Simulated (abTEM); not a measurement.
# CrIr₃ along [110]: contrast against defocus

CrIr₃ in the cubic space group Pm3̄m, a = 3.815 Å. Simulated picture (abTEM, multislice) for a parallel beam of 200 keV electrons through 11 Å of crystal, with a spherical aberration of 2.0 µm and a 35 mrad aperture. Underfocus counts as positive. On the right, the intensity at the marked columns in five pictures at separate settings of the focus.

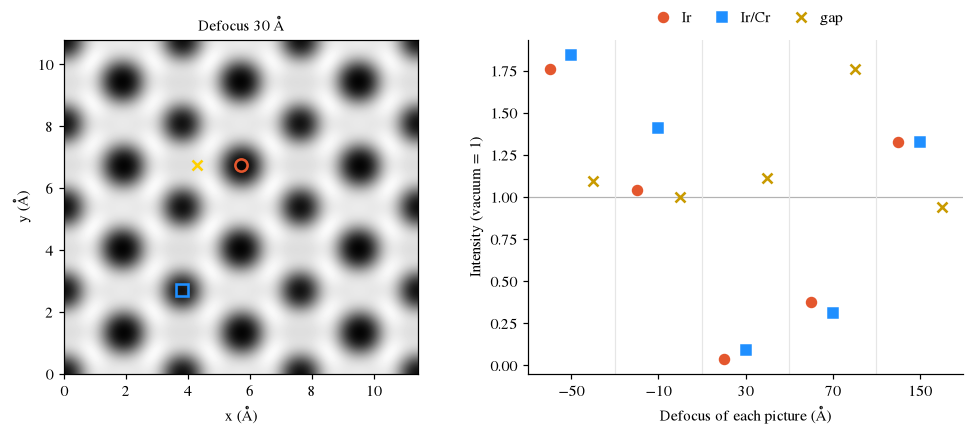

The Ir/Cr column is dark at a defocus of 30 Å (0.09 of the vacuum level) and bright at −50 Å (1.84). Whether atoms look dark or bright is a matter of focus, which is why such pictures are read beside a simulation. In the picture shown, the darkest of these places is the Ir column (0.04) and the brightest the gap (1.11). Whether CrIr₃ takes this structure at room conditions isn't tested here.

Cost of the run (abTEM, HRTEM image, CrIr3): 7.2 s of wall time on 1 thread of Arm Neoverse N1, shared host.
